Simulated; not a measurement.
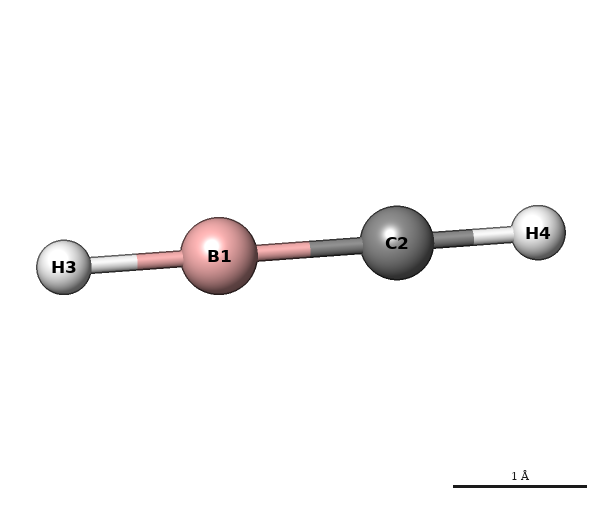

The species is neutral and a spin doublet. Computed geometry: PBE-D4/def2-SVP optimisation. No frequency run is at hand to confirm it as a minimum.

Give these bond angles: C2–B1–H3, B1–C2–H4.

| angle | degrees |
| --- | --- |
| C2–B1–H3 | 180.0 |
| B1–C2–H4 | 180.0 |

Cost: the calculation behind this (4 atoms in its input) took 40 s on 2 threads of Arm Neoverse V1. The host was shared, and the program was a development build.
